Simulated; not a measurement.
## Electronic structure of CH₃BBrCl (SMILES CB(Cl)Br) in real space

Input

```
crystal:
  periodic: [false, false, false]
  atoms:
    - {symbol: C, position_ang: [0.057195, 0.756525, 0.031676]}
    - {symbol: B, position_ang: [0.021775, -0.793729, 0.005813]}
    - {symbol: Cl, position_ang: [1.079503, -1.767775, 0.994133]}
    - {symbol: Br, position_ang: [-1.219544, -1.706075, -1.136922]}
    - {symbol: H, position_ang: [0.820127, 1.157452, 0.698746]}
    - {symbol: H, position_ang: [0.223301, 1.144427, -0.978340]}
    - {symbol: H, position_ang: [-0.921057, 1.141275, 0.339094]}
basis:
  gaussian: {orbitals: def2-TZVPP}
hamiltonian: {xc: pbe0, dispersion: d4}
output: {orbitals: {seedname: orbitals}}
```

Command:

```sh
dft run in.yaml --threads 2 --pin off --events-out ev --progress --plain --max-ram 32768MiB --backend cpu
```

Geometry: PBE0-D4/def2-TZVP.

Method: RKS PBE0-D4/def2-TZVPP.

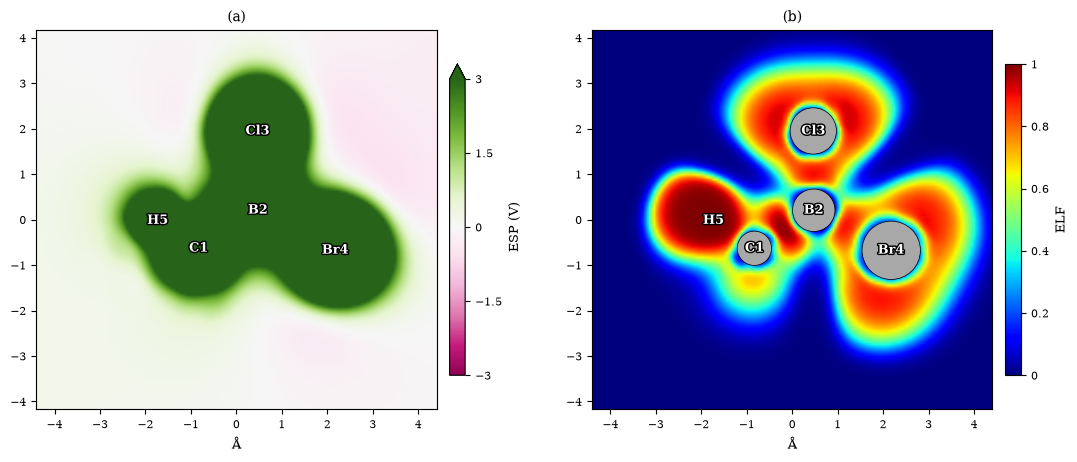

Figure 1. (a) electrostatic potential; (b) ELF on the plane of atoms C1, B2 and Br4. Grey discs cover the atomic cores in the ELF map.

> Describe what can be read from this map.

The section cuts through C, B, Cl, Br and H sites. C–B (1.55 Å): the ELF peaks at about 1 between the atoms; a covalent bond. B–Cl (1.74 Å): the ELF peaks at about 0.90 between the atoms: a shared but strongly polarised pair. B–Br (1.92 Å): the ELF peaks at about 0.90 between the atoms: a polar covalent bond. C–H (1.09 Å): the ELF climbs to about 1 towards the hydrogen, as it does in any bond to H: an ordinary covalent bond to hydrogen. The ELF also peaks beside Br4 and Cl3, away from the bonds: lone-pair regions. In this plane, outside the dense part of the molecule, the potential is most negative (−0.5 V) near Br4.

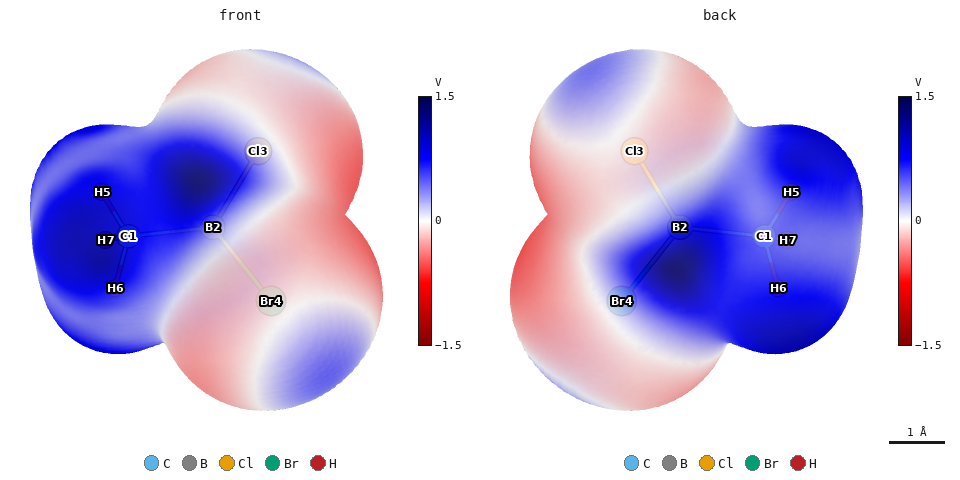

Figure 2. The molecular electrostatic potential painted on the density surface at 0.002 e/bohr³, seen from the front and from behind; red is negative and blue positive.

> Where is the surface potential most negative and most positive?

The most negative region (about −0.5 V) lies over Cl3 and Br4, the most positive (about +1.3 V) over B2. Cl3 shows a σ-hole: about +0.4 V at the tip opposite its bond, against about −0.2 V on its flanks. Br4 shows a σ-hole: about +0.5 V at the tip opposite its bond, against about −0.3 V on its flanks.

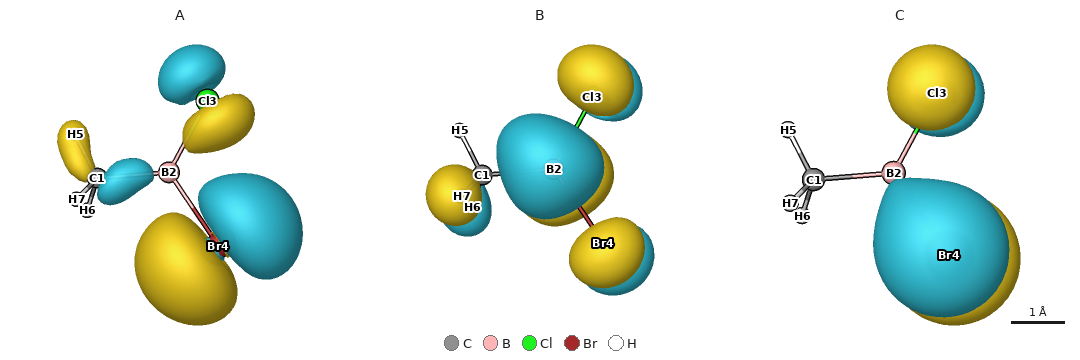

Figure 3. Three frontier orbitals at ±0.1 Å⁻³ᐟ² (yellow and cyan are the two phases), in no order.

> Which picture is the HOMO−1, the HOMO and the LUMO?

C is the HOMO−1 (−8.84 eV). Its weight (Hirshfeld) is mainly on Br4 (about 80 %) and Cl3 (about 15 %); largely a lone pair of Br4. A is the HOMO (−8.38 eV). It lies mainly on Br4 (about 80 %) and Cl3 (about 10 %); largely a lone pair of Br4. B is the LUMO (−1.39 eV). It lies mainly on B2 (about 50 %), Cl3 (about 20 %), Br4 (about 15 %) and C1 (about 10 %).

> What is the HOMO–LUMO gap?

6.99 eV between the orbital energies.

The PBE0-D4/def2-TZVPP single point behind this (7 atoms in its input) took 4.9 s (wall time) on 2 threads (processor not recorded). The program was a development build.
